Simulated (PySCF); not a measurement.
## What a change does: excited-state calculation on C₃H₁₀Si₂

System: C₃H₁₀Si₂.
Method of run 1: TDDFT LDA/def2-SVPD, vertical, gas phase, core orbitals frozen in the response (PySCF 2.14.0).

The geometry comes from this level: PBE0-D3(BJ)/def2-SVP. Text and figures count atoms from 1; the logs count them from 0 in places.

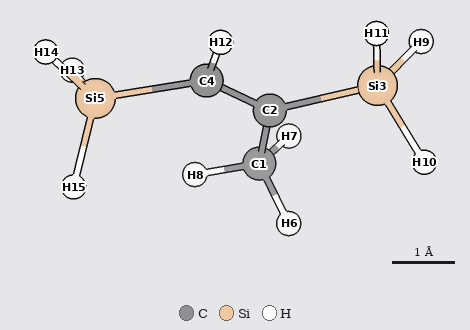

Fig. 1: The input geometry (ball-and-stick view, seen at a tilt; atoms are numbered from 1 in the order of the input).

### Input file, run 1
```
{"job": {"kind": "uv", "xc": "LDA", "basis": "def2-SVPD", "ip": true}, "charge": 0, "multiplicity": 1}
C     -0.477545     1.420300     0.261957
C     -0.459862    -0.034329    -0.110049
Si    -2.090252    -0.797225    -0.670732
C      0.650539    -0.799188    -0.061293
Si     2.361145    -0.225982     0.468458
H     -1.173162     1.603567     1.098192
H     -0.832887     2.038989    -0.579362
H      0.513015     1.798109     0.560565
H     -2.604785    -0.090905    -1.886601
H     -3.128408    -0.651538     0.398652
H     -1.892454    -2.244290    -0.979773
H      0.559726    -1.855182    -0.350028
H      2.854079     0.907281    -0.376274
H      3.315038    -1.367158     0.330237
H      2.372625     0.233720     1.893097
```

The first line tells a small driver script what to run in PySCF; the rest is the geometry in Å.

Command:
```bash
OMP_NUM_THREADS=1 python <driver script> task.json out
```

Hardware: 1 CPU thread, shared host.

### Output (run 1)
```
coarse grid: 12712 points
cycle   1  E = -695.3788274277  dE = -2.595e-02  |g| = 4.796e-01  |ddm| = 5.259e+00
cycle   2  E = -695.2437793483  dE =  1.350e-01  |g| = 8.228e-01  |ddm| = 1.957e+00
cycle   3  E = -695.4430029904  dE = -1.992e-01  |g| = 9.010e-02  |ddm| = 1.347e+00
cycle   4  E = -695.4453797463  dE = -2.377e-03  |g| = 4.191e-02  |ddm| = 2.404e-01
cycle   5  E = -695.4458197527  dE = -4.400e-04  |g| = 9.263e-03  |ddm| = 6.916e-02
cycle   6  E = -695.4458388305  dE = -1.908e-05  |g| = 4.731e-03  |ddm| = 2.322e-02
cycle   7  E = -695.4458445087  dE = -5.678e-06  |g| = 1.900e-03  |ddm| = 8.957e-03
final grid: 111200 points
cycle   8  E = -695.5510776735  dE = -1.952e-05  |g| = 6.574e-03  |ddm| = 1.082e-01
cycle   9  E = -695.5509953676  dE =  8.231e-05  |g| = 1.822e-02  |ddm| = 3.307e-02
cycle  10  E = -695.5510892051  dE = -9.384e-05  |g| = 1.663e-03  |ddm| = 2.467e-02
cycle  11  E = -695.5510899417  dE = -7.366e-07  |g| = 2.087e-04  |ddm| = 2.659e-03
cycle  12  E = -695.5510899523  dE = -1.056e-08  |g| = 8.071e-05  |ddm| = 5.798e-04
cycle  13  E = -695.5510899542  dE = -1.952e-09  |g| = 2.669e-05  |ddm| = 1.897e-04
cycle  14  E = -695.5510899544  dE = -2.012e-10  |g| = 4.484e-06  |ddm| = 4.947e-05
converged SCF energy = -695.5510899544

Static polarisability (au): isotropic 103.268, principal 79.383 96.118 134.302

Singlet excitations
state   eV       nm        f      main configurations
  1   5.3306    232.6   0.00008   H-1->L 0.99
  2   5.7625    215.2   0.33757   H->L 0.86, H-5->L 0.08
  3   6.0672    204.4   0.00058   H->L+1 0.99
  4   6.2235    199.2   0.00470   H-2->L 0.96
  5   6.3193    196.2   0.00008   H-3->L 0.97
  6   6.4931    190.9   0.00057   H-1->L+1 0.50, H-4->L 0.49
  7   6.6105    187.6   0.00154   H->L+2 0.98
  8   6.6298    187.0   0.00074   H-1->L+1 0.47, H-4->L 0.46
  9   6.7655    183.3   0.00253   H->L+3 0.99
 10   6.8831    180.1   0.04105   H-5->L 0.80

Triplet excitations (Tamm-Dancoff, eV): 4.1095 4.8632 5.9920 6.0959
Vertical ionisation energy (delta-SCF) = 9.3837 eV
Vertical electron affinity (delta-SCF) = -0.4970 eV
```

The input of run 2 differs as follows (lines with − go, lines with + come):
```diff
-"xc": "LDA"
+"xc": "PBE"
```

Predict how the results change.

The total energies belong to different methods, so their difference says nothing on which is more stable or more accurate. The HOMO goes from −6.68 to −6.58 eV. The LUMO goes from −2.03 to −1.87 eV. The lowest excitation goes from 5.33 to 5.39 eV. The strongest computed line goes from 5.76 to 5.84 eV (the strongest in each run, whichever transition that is). The functional changes from LDA to PBE. The number of SCF iterations is the same.

### Output (run 2)
```
coarse grid: 12712 points
cycle   1  E = -698.3621730699  dE = -3.287e-02  |g| = 4.584e-01  |ddm| = 5.185e+00
cycle   2  E = -698.2565766182  dE =  1.056e-01  |g| = 7.484e-01  |ddm| = 1.840e+00
cycle   3  E = -698.4212665106  dE = -1.647e-01  |g| = 8.641e-02  |ddm| = 1.222e+00
cycle   4  E = -698.4235985718  dE = -2.332e-03  |g| = 3.566e-02  |ddm| = 2.390e-01
cycle   5  E = -698.4239292083  dE = -3.306e-04  |g| = 8.134e-03  |ddm| = 6.355e-02
cycle   6  E = -698.4239454610  dE = -1.625e-05  |g| = 3.306e-03  |ddm| = 2.019e-02
cycle   7  E = -698.4239475125  dE = -2.051e-06  |g| = 1.942e-03  |ddm| = 6.578e-03
final grid: 111200 points
cycle   8  E = -698.5437506123  dE = -1.537e-05  |g| = 1.030e-02  |ddm| = 1.216e-01
cycle   9  E = -698.5436645649  dE =  8.605e-05  |g| = 2.001e-02  |ddm| = 4.080e-02
cycle  10  E = -698.5437759425  dE = -1.114e-04  |g| = 4.103e-03  |ddm| = 2.866e-02
cycle  11  E = -698.5437806883  dE = -4.746e-06  |g| = 4.802e-04  |ddm| = 6.080e-03
cycle  12  E = -698.5437807559  dE = -6.757e-08  |g| = 1.525e-04  |ddm| = 1.213e-03
cycle  13  E = -698.5437807618  dE = -5.933e-09  |g| = 2.150e-05  |ddm| = 2.478e-04
cycle  14  E = -698.5437807620  dE = -1.303e-10  |g| = 6.669e-06  |ddm| = 6.242e-05
converged SCF energy = -698.5437807620

Static polarisability (au): isotropic 100.734, principal 77.344 93.839 131.019

Singlet excitations
state   eV       nm        f      main configurations
  1   5.3922    229.9   0.00007   H-1->L 0.99
  2   5.8363    212.4   0.34960   H->L 0.87
  3   6.1442    201.8   0.00055   H->L+1 1.00
  4   6.3645    194.8   0.00500   H-2->L 0.97
  5   6.4617    191.9   0.00003   H-3->L 0.97
  6   6.6007    187.8   0.00128   H-1->L+1 0.67, H-4->L 0.32
  7   6.6802    185.6   0.00119   H->L+2 0.98
  8   6.7286    184.3   0.00110   H-4->L 0.62, H-1->L+1 0.30
  9   6.8303    181.5   0.00613   H->L+3 0.94
 10   6.9040    179.6   0.00125   H->L+4 0.94

Triplet excitations (Tamm-Dancoff, eV): 3.9226 4.8363 6.0547 6.2103
Vertical ionisation energy (delta-SCF) = 9.2633 eV
Vertical electron affinity (delta-SCF) = -0.6110 eV
```

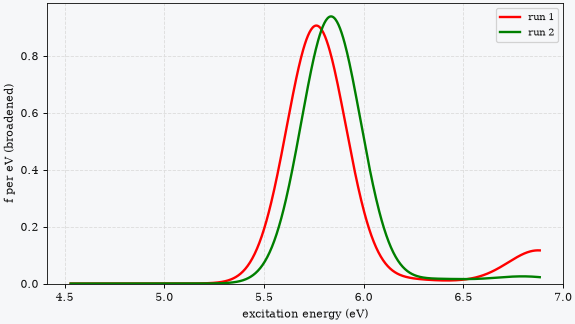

Fig. 2: Absorption of the two runs from their computed states, each broadened by a Gaussian of 0.35 eV full width; the range ends where the shorter list of states ends.

### The two runs side by side

| quantity | run 1 | run 2 |
| --- | --- | --- |
| outcome | converged | converged |
| total energy (hartree) | −695.551090 | −698.543781 |
| HOMO (eV) | −6.68 | −6.58 |
| LUMO (eV) | −2.03 | −1.87 |
| dipole moment (D) | 0.62 | 0.59 |
| lowest excitation (eV) | 5.33 | 5.39 |
| SCF iterations | 14 | 14 |
| strongest computed line (eV) | 5.76 | 5.84 |
| basis functions | 188 | 188 |
| wall time (shared host) | 1.9 min | 3.1 min |

Hardware for the timed runs behind this: one thread of Arm Neoverse N1. The machines were shared with other jobs.
